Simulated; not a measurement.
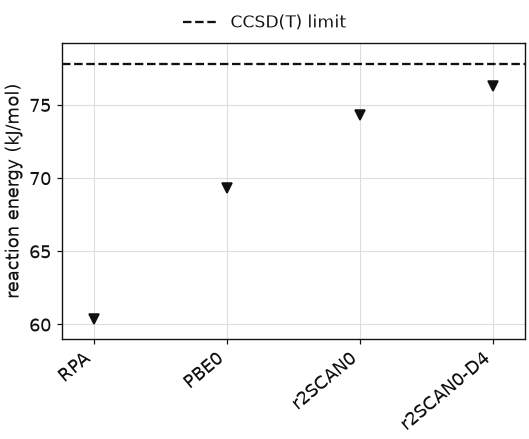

Electronic reaction energy of CH₆BNSZn (B[S][Zn][CH2]N) + H₂ ([H][H]) → CH₅NZn (N[CH2][ZnH]) + BH₃S (BS) (SMILES in brackets) at several levels (functionals in def2-TZVPP unless a basis is named), isolated molecules at PBE0-D4 triple-zeta geometries, minima by their frequencies, no zero-point or thermal terms. The line is frozen-core CCSD(T) at the basis limit (MP2 extrapolated from triple and quadruple zeta, plus CCSD(T) less MP2 in a smaller set). Choice of cores on heavy atoms: Zn/Cu 3s3p. RPA holds a correlation term that converges slowly with the basis, so part of the distance to the limit is basis error. No dispersion term is added to PBE0 and r2SCAN0. The limit lies 8.8 kJ/mol from CCSD(T)/def2-TZVPP, so the line itself is uncertain by a part of that.

> Which level comes closest to the line (CCSD(T) limit), and which misses most?

Closest r2SCAN0-D4 (76.3 kJ/mol), against 77.8 kJ/mol; farthest RPA (60.4 kJ/mol).

> Give the values.

| level | kJ/mol | less CCSD(T) limit |
| --- | --- | --- |
| RPA | 60.4 | −17.4 |
| PBE0 | 69.3 | −8.5 |
| r2SCAN0 | 74.3 | −3.5 |
| r2SCAN0-D4 | 76.3 | −1.5 |
| CCSD(T) limit | 77.8 | 0.0 |

Known limits of this run: no scalar relativity up to krypton; one conformer of each flexible molecule.
